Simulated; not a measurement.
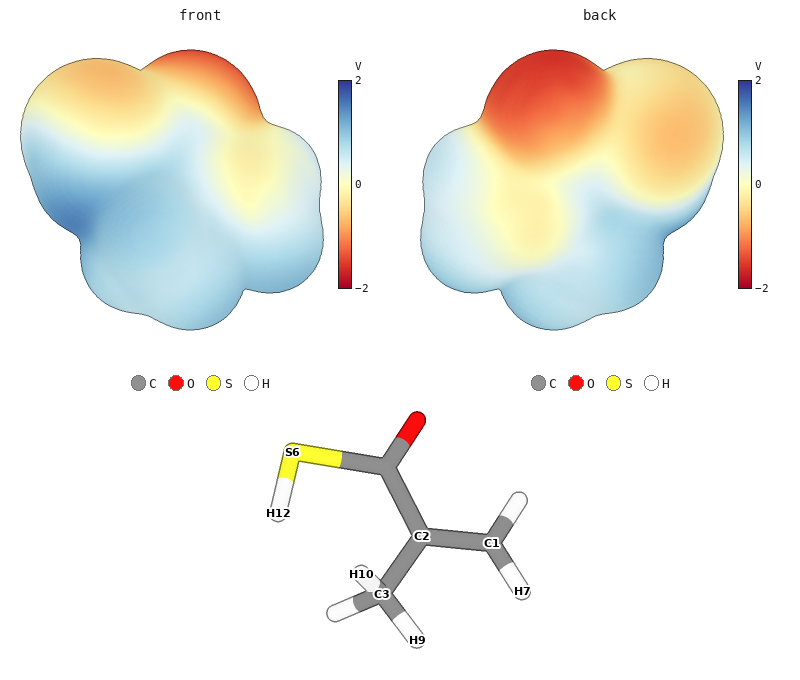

*C₄H₆OS. The electrostatic potential painted on the density surface at 0.002 e/bohr³, seen from the front and from behind; the colour scale runs from red (negative) to blue (positive). The bare structure is drawn below in the same view.*

All numbers below come from an electronic-structure code, RKS BLYP-D4/def2-SVP.

Input file:

```
crystal:
  periodic: [false, false, false]
  atoms:
    - { symbol: C, position_ang: [-0.1376, -0.9935, -1.1953] }
    - { symbol: C, position_ang: [0.0383, -0.2533, -0.0813] }
    - { symbol: C, position_ang: [0.6984, -0.8756, 1.0836] }
    - { symbol: C, position_ang: [-0.3104, 1.1778, 0.0243] }
    - { symbol: O, position_ang: [-0.9905, 1.6329, -1.0942] }
    - { symbol: S, position_ang: [-0.2433, 2.2791, 1.2644] }
    - { symbol: H, position_ang: [0.1472, -1.9837, -1.2961] }
    - { symbol: H, position_ang: [-0.6439, -0.4993, -2.0777] }
    - { symbol: H, position_ang: [1.0033, -1.9049, 0.9466] }
    - { symbol: H, position_ang: [1.6599, -0.3425, 1.3576] }
    - { symbol: H, position_ang: [0.0704, -0.8672, 1.9992] }
    - { symbol: H, position_ang: [0.60634, 1.59335, 0.44263] }
basis:
  gaussian: { orbitals: def2-SVP }
hamiltonian:
  xc: blyp
  dispersion: d4
relax:
  f_tol: 0.02
  max_steps: 50
output:
  orbitals: {}
```

Launched as:

```sh
dft run input.yaml --threads 2 --pin off --max-ram 3072MiB --backend cpu --events-out ev --progress --plain --runs-dir out
```

The fields are those of the relaxed geometry.

**Which sites attract a positive test charge, and which a negative one?**

A positive charge is drawn to the negative regions and a negative charge to the positive ones. The most negative region (about −1.6 V) lies over O5, the most positive (about +1.4 V) over H12. O5 is a likely acceptor of a hydrogen bond.

The BLYP-D4/def2-SVP relaxation behind this (12 atoms in its input) took 70 s on 2 threads of Arm Neoverse V1, with a peak memory of 0.16 GiB. The host was shared, so the time is rough. The program was a development build.
